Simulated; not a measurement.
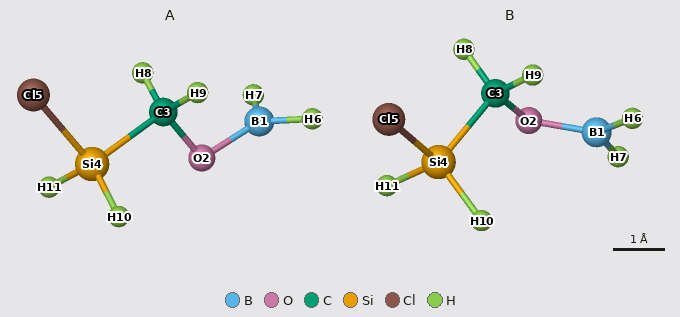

Two geometries of CH6BClOSi (coarse preliminary run), drawn at one scale. One is the start of a relaxation, the other its converged end. Style: ball-and-stick. Shown at a tilt.

Theory: RKS PBE-D4/def2-SVP. Settings: force threshold 0.03 eV/Å; at most 200 steps.

Question: Which geometry has the lower energy?

Answer: Structure B is the relaxed one. The start comes from a force field. The largest move after the best rigid fit is that of H7, 1.32 Å. Largest moves by element: H 1.32 Å, O 0.89 Å, Cl 0.67 Å, C 0.40 Å, B 0.22 Å, Si 0.17 Å. Near-neighbour distances that change, for instance: Si4–H10 1.406 → 1.501 Å, B1–O2 1.439 → 1.353 Å, B1–H6 1.151 → 1.223 Å, C3–H8 1.043 → 1.111 Å. Among the angles between lasting bonds that change: B1–O2–C3 107.7° → 122.9°, H6–B1–H7 116.3° → 123.7°, O2–B1–H6 125.5° → 120.1°. Among other motions, groups turn about B1–O2 by about 90°, O2–C3 by about 65°. Over 18 accepted moves (20 points after the start) the energy falls by 1.262 eV. Largest force component: 3.3 eV/Å at the start, 0.011 eV/Å at the end. The line search rejected the trial steps at points 13, 19 of the run, counted from 0. Cost: 24 s on 4 threads of Arm Neoverse V2, on a shared host.
